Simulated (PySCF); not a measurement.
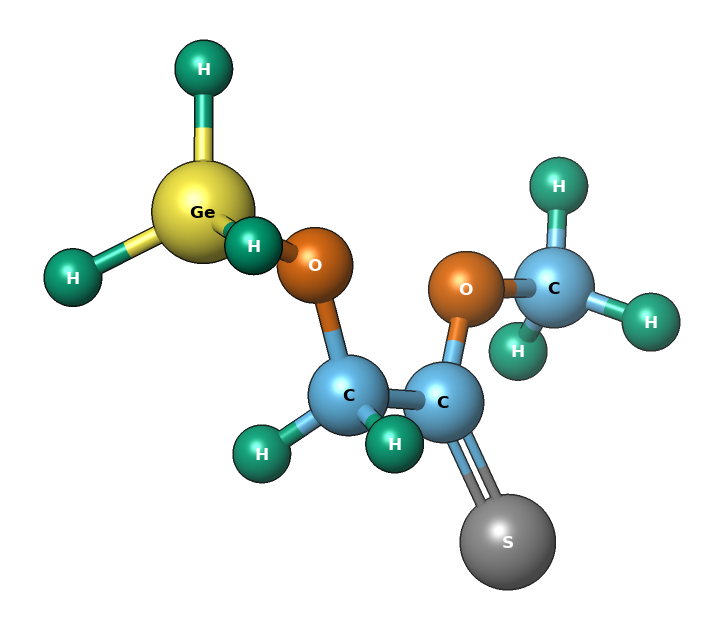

Rendered structure (ball-and-stick style). Double and triple bonds are drawn as two and three sticks.

Geometry: an image of a reaction path computed with GFN2-xTB, not a minimum.

What does the picture show?

Formula C₃H₈GeO₂S. SMILES: `COC(=S)C[O][GeH3]`. Coordination: 2 C tetrahedral; 2 O bent; 1 C trigonal planar; 1 Ge tetrahedral.

Timing: the PBE0/pcSseg-1 NMR shielding run behind this (15 atoms in its input) took 23 s of wall time on one thread of Intel Xeon Platinum 8581C, with a peak memory of 0.93 GiB. The host was shared with other jobs.
